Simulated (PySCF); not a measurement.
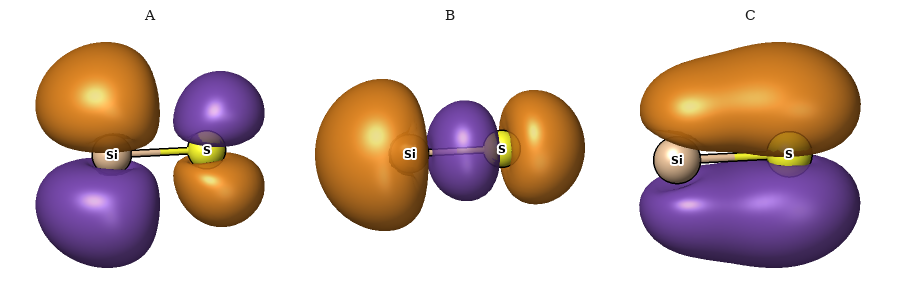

*SiS. Three frontier orbitals, each drawn at the value that holds 80 % of its norm (orange and purple are the two phases), in no order; of a degenerate pair one member is drawn.*

These are results of PBE0/x2c-SVPall, spin-free X2C-1e, Gaussian nucleus, at a bond length of 1.944 Å (PySCF 2.14.0), not measurements.

Question: Label each orbital by symmetry, say whether it is occupied, and order them by energy.

Answer: Orbital C: π, occupied, −8.18 eV; mainly on S (75 %).
Orbital B: σ, occupied, −8.01 eV; shared between the atoms (Si 60 %, S 40 %).
Orbital A: π, empty, −2.24 eV; mainly on Si (75 %).
